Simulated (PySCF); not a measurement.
# H₃BrN−, a complex of two parts: interaction energy, part 3 of 4

PySCF 2.14.0. Atoms count from 0, parts from 1. Earlier steps stand in the parts before.

## Step 6: Coupled-cluster interaction energy: CCSD(T) and MP2, 2.42 Å

The job: settings as JSON, then the geometry in Å.

```
{"job": {"kind": "intercc", "basis": "aug-cc-pVDZ", "basis_mid": "aug-cc-pVTZ", "basis_large": "aug-cc-pVQZ"}, "charge": -1, "multiplicity": 1, "parts": [{"atoms": "0-3", "charge": 0, "multiplicity": 1}, {"atoms": "4-4", "charge": -1, "multiplicity": 1}]}
N      0.044949    -0.062674     0.299784
H      0.872444    -0.402042    -0.180478
H     -0.722411    -0.620490    -0.097321
H     -0.108286     0.872423    -0.064909
Br    -2.270016    -1.817945    -1.520758
```

Method: CCSD(T)/aug-cc-pVDZ and MP2/aug-cc-pVTZ, aug-cc-pVQZ counterpoise interaction energy, frozen core, gas phase.

Log:

```text
part 1, own basis, geometry of the cluster: E = -56.2192205031 (as before)

part 2, own basis, geometry of the cluster: E = -2572.5340453779 (as before)

part 1, own basis, relaxed alone: E = -56.2202874122 (as before)

part 2, own basis, relaxed alone: E = -2572.5340453779 (as before)

cluster
final grid: 5376 points
cycle   1  E = -2628.7589581128  dE = -7.362e-03  |g| = 3.194e-02  |ddm| = 3.694e-01
cycle   2  E = -2628.7595928220  dE = -6.347e-04  |g| = 1.159e-02  |ddm| = 8.099e-02
cycle   3  E = -2628.7596953243  dE = -1.025e-04  |g| = 3.848e-03  |ddm| = 3.608e-02
cycle   4  E = -2628.7597044073  dE = -9.083e-06  |g| = 1.173e-03  |ddm| = 1.124e-02
cycle   5  E = -2628.7597051371  dE = -7.298e-07  |g| = 2.905e-04  |ddm| = 3.034e-03
cycle   6  E = -2628.7597052047  dE = -6.761e-08  |g| = 7.262e-05  |ddm| = 1.238e-03
cycle   7  E = -2628.7597052074  dE = -2.693e-09  |g| = 2.486e-05  |ddm| = 2.611e-04
cycle   8  E = -2628.7597052078  dE = -3.752e-10  |g| = 3.430e-06  |ddm| = 1.178e-04
converged SCF energy = -2628.7597052078

part 1 in the basis of the cluster
final grid: 5376 points
cycle   1  E = -56.2192356700  dE = -1.568e-05  |g| = 7.548e-04  |ddm| = 1.238e-01
cycle   2  E = -56.2192358672  dE = -1.971e-07  |g| = 8.993e-05  |ddm| = 1.363e-02
cycle   3  E = -56.2192358716  dE = -4.433e-09  |g| = 8.838e-06  |ddm| = 1.907e-03
cycle   4  E = -56.2192358716  dE = -4.717e-11  |g| = 3.948e-06  |ddm| = 9.159e-05
converged SCF energy = -56.2192358716

part 2 in the basis of the cluster
final grid: 5376 points
cycle   1  E = -2572.5338224885  dE = -2.018e-05  |g| = 9.915e-04  |ddm| = 6.869e-02
cycle   2  E = -2572.5338230116  dE = -5.231e-07  |g| = 2.418e-04  |ddm| = 6.869e-03
cycle   3  E = -2572.5338230664  dE = -5.485e-08  |g| = 1.281e-04  |ddm| = 1.629e-03
cycle   4  E = -2572.5338230721  dE = -5.610e-09  |g| = 2.417e-05  |ddm| = 3.954e-04
cycle   5  E = -2572.5338230729  dE = -8.895e-10  |g| = 4.798e-06  |ddm| = 2.344e-04
converged SCF energy = -2572.5338230729

Interaction energy (kcal/mol)
  counterpoise       -7.280
  uncorrected        -8.795
  dispersion part     0.000
  deformation         0.246
  binding            -7.034

Decomposition of the uncorrected value (kcal/mol)
  electrostatic     -11.168
  Pauli              12.063
  orbital            -5.088
  dispersion          0.000
  correlation        -4.602

Charge of each part in the cluster: -0.021 -0.979
part 1, own basis, geometry of the cluster: E = -56.2228406158 (as before)

part 2, own basis, geometry of the cluster: E = -2572.5363904065 (as before)

part 1, own basis, relaxed alone: E = -56.2239303611 (as before)

part 2, own basis, relaxed alone: E = -2572.5363904065 (as before)

cluster
final grid: 5376 points
cycle   1  E = -2628.7649082479  dE = -7.292e-03  |g| = 3.219e-02  |ddm| = 3.487e-01
cycle   2  E = -2628.7655413764  dE = -6.331e-04  |g| = 1.187e-02  |ddm| = 7.160e-02
cycle   3  E = -2628.7656426476  dE = -1.013e-04  |g| = 4.354e-03  |ddm| = 3.425e-02
cycle   4  E = -2628.7656530303  dE = -1.038e-05  |g| = 1.350e-03  |ddm| = 1.385e-02
cycle   5  E = -2628.7656538718  dE = -8.415e-07  |g| = 3.153e-04  |ddm| = 3.734e-03
cycle   6  E = -2628.7656539553  dE = -8.348e-08  |g| = 5.800e-05  |ddm| = 1.391e-03
cycle   7  E = -2628.7656539579  dE = -2.603e-09  |g| = 2.346e-05  |ddm| = 3.751e-04
cycle   8  E = -2628.7656539581  dE = -2.374e-10  |g| = 4.346e-06  |ddm| = 1.000e-04
converged SCF energy = -2628.7656539581

part 1 in the basis of the cluster
final grid: 5376 points
cycle   1  E = -56.2228447961  dE = -5.008e-06  |g| = 3.841e-04  |ddm| = 1.225e-01
cycle   2  E = -56.2228448516  dE = -5.541e-08  |g| = 4.497e-05  |ddm| = 1.156e-02
cycle   3  E = -56.2228448528  dE = -1.297e-09  |g| = 3.819e-06  |ddm| = 1.505e-03
cycle   4  E = -56.2228448529  dE = -1.454e-11  |g| = 4.778e-07  |ddm| = 7.719e-05
converged SCF energy = -56.2228448529

part 2 in the basis of the cluster
final grid: 5376 points
cycle   1  E = -2572.5361597395  dE = -5.568e-06  |g| = 8.343e-04  |ddm| = 4.309e-02
cycle   2  E = -2572.5361601186  dE = -3.791e-07  |g| = 3.590e-04  |ddm| = 4.855e-03
cycle   3  E = -2572.5361601640  dE = -4.545e-08  |g| = 1.275e-04  |ddm| = 1.383e-03
cycle   4  E = -2572.5361601755  dE = -1.149e-08  |g| = 2.135e-05  |ddm| = 7.167e-04
cycle   5  E = -2572.5361601760  dE = -5.184e-10  |g| = 4.986e-06  |ddm| = 1.705e-04
converged SCF energy = -2572.5361601760

Interaction energy (kcal/mol)
  counterpoise       -7.544
  uncorrected        -8.703
  dispersion part     0.000
  deformation         0.284
  binding            -7.260

Decomposition of the uncorrected value (kcal/mol)
  electrostatic     -11.162
  Pauli              12.027
  orbital            -5.044
  dispersion          0.000
  correlation        -4.524

Charge of each part in the cluster: -0.021 -0.979
part 1 in the basis of the cluster: E(HF) = -56.204595721  E2 = -0.200281037  E(CCSD corr) = -0.215332319  (T) = -0.005582379
part 2 in the basis of the cluster: E(HF) = -2572.462679339  E2 = -0.148846063  E(CCSD corr) = -0.157909167  (T) = -0.003892733
cluster: E(HF) = -2628.673756571  E2 = -0.352867605  E(CCSD corr) = -0.376019117  (T) = -0.009979585

Counterpoise interaction energy (kcal/mol)
  hf_small                  -4.067
  mp2_small                 -6.414
  ccsd_small                -5.810
  ccsdt_small               -6.127
  hf_large                  -4.172
  mp2_large                 -7.544
  hf_middle                 -4.171
  mp2_middle                -7.280
  scs_mp2_large             -6.715
  mp2_limit                 -7.735
  ccsdt_less_mp2             0.288
  ccsdt_limit_estimate      -7.447
  bsse_mp2_large             1.159
```

Run time: 82 s. Hardware: 1 thread of Arm Neoverse N1, shared host; peak memory 0.59 GiB.

Contacts at this geometry (a selection, picked against the atoms' radii; other short pairs can be missing):

```csv
atoms,distance (Å),kind (by distance and angle),angle (°)
H2···Br4,2.42,hydrogen bond,167
```

Differences are taken before rounding.

| method | interaction energy (kcal/mol) | from CCSD(T), limit estimate (kcal/mol) |
| --- | --- | --- |
| HF/aug-cc-pVDZ | -4.07 | +3.38 |
| MP2/aug-cc-pVDZ | -6.41 | +1.03 |
| CCSD/aug-cc-pVDZ | -5.81 | +1.64 |
| CCSD(T)/aug-cc-pVDZ | -6.13 | +1.32 |
| HF/aug-cc-pVQZ | -4.17 | +3.28 |
| MP2/aug-cc-pVQZ | -7.54 | -0.10 |
| SCS-MP2/aug-cc-pVQZ | -6.72 | +0.73 |
| MP2, extrapolated | -7.74 | -0.29 |
| CCSD(T), limit estimate | -7.45 | 0 |

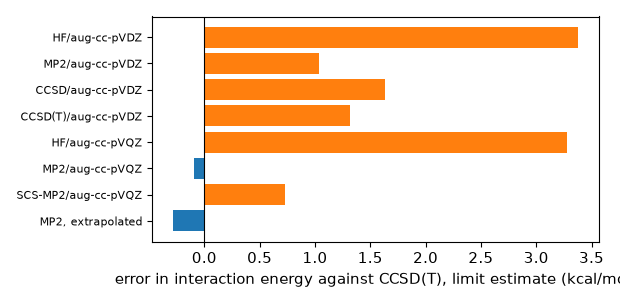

Deviations from CCSD(T), limit estimate, method by method.

These energies keep the parts at their geometry in the cluster; deforming them to it costs 0.28 kcal/mol (MP2).

## Step 7: Coupled-cluster interaction energy: CCSD(T) and MP2, 3.18 Å

Settings changed since step 6:

```diff
@@ -5,2 +5,2 @@
 H     -0.108286     0.872423    -0.064909
-Br    -2.270016    -1.817945    -1.520758
+Br    -2.758734    -2.196089    -1.970265
```

Method: CCSD(T)/aug-cc-pVDZ and MP2/aug-cc-pVTZ, aug-cc-pVQZ counterpoise interaction energy, frozen core, gas phase.

Log:

```text
part 1, own basis, geometry of the cluster: E = -56.2192205031 (as before)

part 2, own basis, geometry of the cluster: E = -2572.5340453779 (as before)

part 1, own basis, relaxed alone: E = -56.2202874122 (as before)

part 2, own basis, relaxed alone: E = -2572.5340453779 (as before)

cluster
final grid: 5376 points
cycle   1  E = -2628.7611222419  dE = -2.332e-03  |g| = 1.821e-02  |ddm| = 1.780e-01
cycle   2  E = -2628.7613210330  dE = -1.988e-04  |g| = 6.827e-03  |ddm| = 5.119e-02
cycle   3  E = -2628.7613527366  dE = -3.170e-05  |g| = 2.838e-03  |ddm| = 2.020e-02
cycle   4  E = -2628.7613578199  dE = -5.083e-06  |g| = 8.677e-04  |ddm| = 8.907e-03
cycle   5  E = -2628.7613582158  dE = -3.959e-07  |g| = 1.882e-04  |ddm| = 2.211e-03
cycle   6  E = -2628.7613582488  dE = -3.300e-08  |g| = 3.275e-05  |ddm| = 8.444e-04
cycle   7  E = -2628.7613582497  dE = -8.563e-10  |g| = 1.073e-05  |ddm| = 1.628e-04
converged SCF energy = -2628.7613582497

part 1 in the basis of the cluster
final grid: 5376 points
cycle   1  E = -56.2192288041  dE = -8.621e-06  |g| = 4.928e-04  |ddm| = 8.365e-02
cycle   2  E = -56.2192289235  dE = -1.194e-07  |g| = 6.579e-05  |ddm| = 9.737e-03
cycle   3  E = -56.2192289267  dE = -3.205e-09  |g| = 6.223e-06  |ddm| = 1.510e-03
cycle   4  E = -56.2192289267  dE = -3.038e-11  |g| = 2.299e-06  |ddm| = 7.859e-05
converged SCF energy = -56.2192289267

part 2 in the basis of the cluster
final grid: 5376 points
cycle   1  E = -2572.5338826064  dE = -1.033e-05  |g| = 7.104e-04  |ddm| = 4.085e-02
cycle   2  E = -2572.5338829497  dE = -3.433e-07  |g| = 2.119e-04  |ddm| = 5.390e-03
cycle   3  E = -2572.5338829899  dE = -4.020e-08  |g| = 1.072e-04  |ddm| = 1.368e-03
cycle   4  E = -2572.5338829957  dE = -5.733e-09  |g| = 1.907e-05  |ddm| = 4.758e-04
cycle   5  E = -2572.5338829963  dE = -6.366e-10  |g| = 4.816e-06  |ddm| = 1.921e-04
converged SCF energy = -2572.5338829963

Interaction energy (kcal/mol)
  counterpoise       -6.060
  uncorrected        -6.572
  dispersion part     0.000
  deformation         0.246
  binding            -5.814

Decomposition of the uncorrected value (kcal/mol)
  electrostatic      -5.070
  Pauli               1.494
  orbital            -1.611
  dispersion          0.000
  correlation        -1.385

Charge of each part in the cluster: -0.008 -0.992
part 1, own basis, geometry of the cluster: E = -56.2228406158 (as before)

part 2, own basis, geometry of the cluster: E = -2572.5363904065 (as before)

part 1, own basis, relaxed alone: E = -56.2239303611 (as before)

part 2, own basis, relaxed alone: E = -2572.5363904065 (as before)

cluster
final grid: 5376 points
cycle   1  E = -2628.7670794943  dE = -2.343e-03  |g| = 1.839e-02  |ddm| = 1.889e-01
cycle   2  E = -2628.7672809113  dE = -2.014e-04  |g| = 7.009e-03  |ddm| = 4.615e-02
cycle   3  E = -2628.7673129209  dE = -3.201e-05  |g| = 2.890e-03  |ddm| = 1.890e-02
cycle   4  E = -2628.7673182745  dE = -5.354e-06  |g| = 9.077e-04  |ddm| = 8.890e-03
cycle   5  E = -2628.7673186800  dE = -4.055e-07  |g| = 1.977e-04  |ddm| = 2.171e-03
cycle   6  E = -2628.7673187159  dE = -3.591e-08  |g| = 3.205e-05  |ddm| = 9.190e-04
cycle   7  E = -2628.7673187169  dE = -9.259e-10  |g| = 9.243e-06  |ddm| = 2.035e-04
converged SCF energy = -2628.7673187169

part 1 in the basis of the cluster
final grid: 5376 points
cycle   1  E = -56.2228422258  dE = -2.135e-06  |g| = 2.355e-04  |ddm| = 7.215e-02
cycle   2  E = -56.2228422574  dE = -3.158e-08  |g| = 3.234e-05  |ddm| = 7.306e-03
cycle   3  E = -56.2228422583  dE = -8.666e-10  |g| = 2.576e-06  |ddm| = 9.553e-04
converged SCF energy = -56.2228422583

part 2 in the basis of the cluster
final grid: 5376 points
cycle   1  E = -2572.5362254620  dE = -3.465e-06  |g| = 6.381e-04  |ddm| = 2.793e-02
cycle   2  E = -2572.5362257319  dE = -2.698e-07  |g| = 2.713e-04  |ddm| = 3.751e-03
cycle   3  E = -2572.5362257658  dE = -3.397e-08  |g| = 1.066e-04  |ddm| = 1.104e-03
cycle   4  E = -2572.5362257749  dE = -9.044e-09  |g| = 1.773e-05  |ddm| = 6.140e-04
cycle   5  E = -2572.5362257753  dE = -4.461e-10  |g| = 5.100e-06  |ddm| = 1.632e-04
converged SCF energy = -2572.5362257753

Interaction energy (kcal/mol)
  counterpoise       -6.134
  uncorrected        -6.551
  dispersion part     0.000
  deformation         0.284
  binding            -5.850

Decomposition of the uncorrected value (kcal/mol)
  electrostatic      -5.058
  Pauli               1.497
  orbital            -1.620
  dispersion          0.000
  correlation        -1.370

Charge of each part in the cluster: -0.008 -0.992
part 1 in the basis of the cluster: E(HF) = -56.204566915  E2 = -0.200154059  E(CCSD corr) = -0.215215984  (T) = -0.005564146
part 2 in the basis of the cluster: E(HF) = -2572.462592543  E2 = -0.147651031  E(CCSD corr) = -0.156617553  (T) = -0.003721093
cluster: E(HF) = -2628.675407427  E2 = -0.348951488  E(CCSD corr) = -0.372717001  (T) = -0.009460688

Counterpoise interaction energy (kcal/mol)
  hf_small                  -5.176
  mp2_small                 -5.895
  ccsd_small                -5.730
  ccsdt_small               -5.840
  hf_large                  -5.177
  mp2_large                 -6.134
  hf_middle                 -5.175
  mp2_middle                -6.060
  scs_mp2_large             -5.872
  mp2_limit                 -6.186
  ccsdt_less_mp2             0.055
  ccsdt_limit_estimate      -6.131
  bsse_mp2_large             0.417
```

Wall time 82 s (1 thread of Arm Neoverse N1, shared host); peak memory 0.59 GiB.

Contacts at this geometry (a selection, picked against the atoms' radii; other short pairs can be missing):

```
   atoms  distance (Å)  kind (by distance and angle)  angle (°)
H2···Br4          3.18     at van der Waals distance          –
```

Differences are taken before rounding.

| method | interaction energy (kcal/mol) | from CCSD(T), limit estimate (kcal/mol) |
| --- | --- | --- |
| HF/aug-cc-pVDZ | -5.18 | +0.96 |
| MP2/aug-cc-pVDZ | -5.90 | +0.24 |
| CCSD/aug-cc-pVDZ | -5.73 | +0.40 |
| CCSD(T)/aug-cc-pVDZ | -5.84 | +0.29 |
| HF/aug-cc-pVQZ | -5.18 | +0.95 |
| MP2/aug-cc-pVQZ | -6.13 | 0.00 |
| SCS-MP2/aug-cc-pVQZ | -5.87 | +0.26 |
| MP2, extrapolated | -6.19 | -0.05 |
| CCSD(T), limit estimate | -6.13 | 0 |

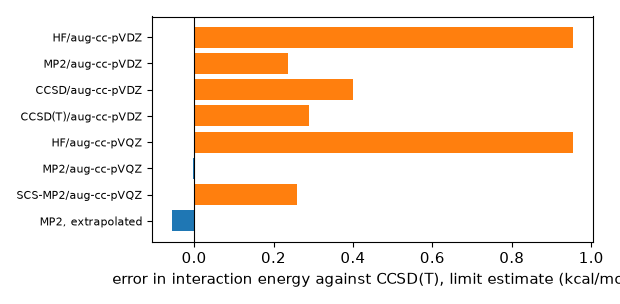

How far each level lands from CCSD(T), limit estimate.

These energies keep the parts at their geometry in the cluster; deforming them to it costs 0.28 kcal/mol (MP2).

## Step 8: Coupled-cluster interaction energy: CCSD(T) and MP2, 2.29 Å

Settings changed since step 7:

```diff
@@ -5,2 +5,2 @@
 H     -0.108286     0.872423    -0.064909
-Br    -2.758734    -2.196089    -1.970265
+Br    -2.188563    -1.754921    -1.445840
```

Level: CCSD(T)/aug-cc-pVDZ and MP2/aug-cc-pVTZ, aug-cc-pVQZ counterpoise interaction energy, frozen core, gas phase.

Log:

```text
part 1, own basis, geometry of the cluster: E = -56.2192205031 (as before)

part 2, own basis, geometry of the cluster: E = -2572.5340453779 (as before)

part 1, own basis, relaxed alone: E = -56.2202874122 (as before)

part 2, own basis, relaxed alone: E = -2572.5340453779 (as before)

cluster
final grid: 5376 points
cycle   1  E = -2628.7563737333  dE = -9.407e-03  |g| = 3.664e-02  |ddm| = 4.331e-01
cycle   2  E = -2628.7571878242  dE = -8.141e-04  |g| = 1.326e-02  |ddm| = 9.096e-02
cycle   3  E = -2628.7573168025  dE = -1.290e-04  |g| = 4.980e-03  |ddm| = 3.961e-02
cycle   4  E = -2628.7573297586  dE = -1.296e-05  |g| = 1.394e-03  |ddm| = 1.314e-02
cycle   5  E = -2628.7573309069  dE = -1.148e-06  |g| = 3.664e-04  |ddm| = 3.933e-03
cycle   6  E = -2628.7573310020  dE = -9.510e-08  |g| = 1.127e-04  |ddm| = 1.392e-03
cycle   7  E = -2628.7573310076  dE = -5.631e-09  |g| = 2.715e-05  |ddm| = 3.595e-04
cycle   8  E = -2628.7573310082  dE = -6.034e-10  |g| = 4.331e-06  |ddm| = 1.693e-04
converged SCF energy = -2628.7573310082

part 1 in the basis of the cluster
final grid: 5376 points
cycle   1  E = -56.2192363193  dE = -1.640e-05  |g| = 7.692e-04  |ddm| = 1.214e-01
cycle   2  E = -56.2192365250  dE = -2.057e-07  |g| = 9.182e-05  |ddm| = 1.367e-02
cycle   3  E = -56.2192365296  dE = -4.614e-09  |g| = 9.026e-06  |ddm| = 1.947e-03
cycle   4  E = -56.2192365297  dE = -4.823e-11  |g| = 4.046e-06  |ddm| = 9.293e-05
converged SCF energy = -56.2192365297

part 2 in the basis of the cluster
final grid: 5376 points
cycle   1  E = -2572.5338098128  dE = -2.240e-05  |g| = 1.045e-03  |ddm| = 7.944e-02
cycle   2  E = -2572.5338103790  dE = -5.662e-07  |g| = 2.473e-04  |ddm| = 7.653e-03
cycle   3  E = -2572.5338104373  dE = -5.826e-08  |g| = 1.310e-04  |ddm| = 1.765e-03
cycle   4  E = -2572.5338104429  dE = -5.641e-09  |g| = 2.495e-05  |ddm| = 4.015e-04
cycle   5  E = -2572.5338104438  dE = -9.095e-10  |g| = 4.627e-06  |ddm| = 2.437e-04
converged SCF energy = -2572.5338104438

Interaction energy (kcal/mol)
  counterpoise       -6.517
  uncorrected        -8.289
  dispersion part     0.000
  deformation         0.246
  binding            -6.271

Decomposition of the uncorrected value (kcal/mol)
  electrostatic     -13.429
  Pauli              17.220
  orbital            -6.504
  dispersion          0.000
  correlation        -5.575

Charge of each part in the cluster: -0.025 -0.975
part 1, own basis, geometry of the cluster: E = -56.2228406158 (as before)

part 2, own basis, geometry of the cluster: E = -2572.5363904065 (as before)

part 1, own basis, relaxed alone: E = -56.2239303611 (as before)

part 2, own basis, relaxed alone: E = -2572.5363904065 (as before)

cluster
final grid: 5376 points
cycle   1  E = -2628.7623256725  dE = -9.308e-03  |g| = 3.701e-02  |ddm| = 4.214e-01
cycle   2  E = -2628.7631368608  dE = -8.112e-04  |g| = 1.360e-02  |ddm| = 8.196e-02
cycle   3  E = -2628.7632639948  dE = -1.271e-04  |g| = 5.519e-03  |ddm| = 3.854e-02
cycle   4  E = -2628.7632788196  dE = -1.482e-05  |g| = 1.500e-03  |ddm| = 1.602e-02
cycle   5  E = -2628.7632800732  dE = -1.254e-06  |g| = 3.682e-04  |ddm| = 4.403e-03
cycle   6  E = -2628.7632801808  dE = -1.076e-07  |g| = 9.394e-05  |ddm| = 1.571e-03
cycle   7  E = -2628.7632801852  dE = -4.388e-09  |g| = 3.217e-05  |ddm| = 3.991e-04
cycle   8  E = -2628.7632801858  dE = -6.148e-10  |g| = 5.692e-06  |ddm| = 2.059e-04
converged SCF energy = -2628.7632801858

part 1 in the basis of the cluster
final grid: 5376 points
cycle   1  E = -56.2228457441  dE = -6.043e-06  |g| = 4.305e-04  |ddm| = 1.501e-01
cycle   2  E = -56.2228458089  dE = -6.472e-08  |g| = 4.931e-05  |ddm| = 1.398e-02
cycle   3  E = -56.2228458103  dE = -1.456e-09  |g| = 4.136e-06  |ddm| = 1.787e-03
cycle   4  E = -56.2228458103  dE = -1.681e-11  |g| = 5.216e-07  |ddm| = 9.128e-05
converged SCF energy = -56.2228458103

part 2 in the basis of the cluster
final grid: 5376 points
cycle   1  E = -2572.5361457902  dE = -6.048e-06  |g| = 8.752e-04  |ddm| = 4.512e-02
cycle   2  E = -2572.5361461940  dE = -4.038e-07  |g| = 3.772e-04  |ddm| = 4.952e-03
cycle   3  E = -2572.5361462421  dE = -4.807e-08  |g| = 1.319e-04  |ddm| = 1.431e-03
cycle   4  E = -2572.5361462540  dE = -1.196e-08  |g| = 2.211e-05  |ddm| = 7.288e-04
cycle   5  E = -2572.5361462546  dE = -5.352e-10  |g| = 4.861e-06  |ddm| = 1.786e-04
converged SCF energy = -2572.5361462546

Interaction energy (kcal/mol)
  counterpoise       -6.853
  uncorrected        -8.288
  dispersion part     0.000
  deformation         0.284
  binding            -6.569

Decomposition of the uncorrected value (kcal/mol)
  electrostatic     -13.436
  Pauli              17.178
  orbital            -6.440
  dispersion          0.000
  correlation        -5.589

Charge of each part in the cluster: -0.025 -0.975
part 1 in the basis of the cluster: E(HF) = -56.204601612  E2 = -0.200313506  E(CCSD corr) = -0.215362256  (T) = -0.005586933
part 2 in the basis of the cluster: E(HF) = -2572.462692607  E2 = -0.149110084  E(CCSD corr) = -0.158193807  (T) = -0.003929677
cluster: E(HF) = -2628.671369000  E2 = -0.353978617  E(CCSD corr) = -0.376888602  (T) = -0.010111666

Counterpoise interaction energy (kcal/mol)
  hf_small                  -2.557
  mp2_small                 -5.415
  ccsd_small                -4.648
  ccsdt_small               -5.022
  hf_large                  -2.691
  mp2_large                 -6.853
  hf_middle                 -2.688
  mp2_middle                -6.517
  scs_mp2_large             -5.842
  mp2_limit                 -7.097
  ccsdt_less_mp2             0.394
  ccsdt_limit_estimate      -6.703
  bsse_mp2_large             1.435
```

It took 82 s on 1 thread of Arm Neoverse N1, shared host; peak memory 0.59 GiB.

Contacts at this geometry (a selection, picked against the atoms' radii; other short pairs can be missing):

```
   atoms  distance (Å)  kind (by distance and angle)  angle (°)
H2···Br4          2.29                 hydrogen bond        167
```

Differences are taken before rounding.

```
                 method  interaction energy (kcal/mol)  from CCSD(T), limit estimate (kcal/mol)
         HF/aug-cc-pVDZ                          -2.56                                    +4.15
        MP2/aug-cc-pVDZ                          -5.42                                    +1.29
       CCSD/aug-cc-pVDZ                          -4.65                                    +2.05
    CCSD(T)/aug-cc-pVDZ                          -5.02                                    +1.68
         HF/aug-cc-pVQZ                          -2.69                                    +4.01
        MP2/aug-cc-pVQZ                          -6.85                                    -0.15
    SCS-MP2/aug-cc-pVQZ                          -5.84                                    +0.86
      MP2, extrapolated                          -7.10                                    -0.39
CCSD(T), limit estimate                          -6.70                                        0
```

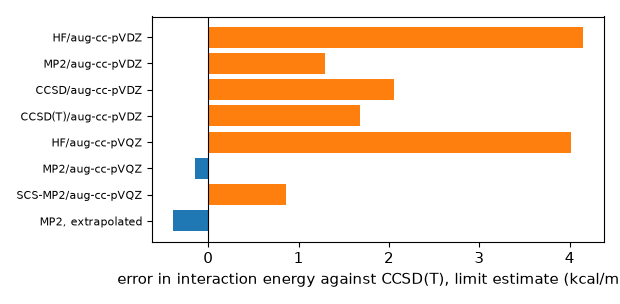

How far each level lands from CCSD(T), limit estimate.

These energies keep the parts at their geometry in the cluster; deforming them to it costs 0.28 kcal/mol (MP2).

(Continued in part 4 of 4.)
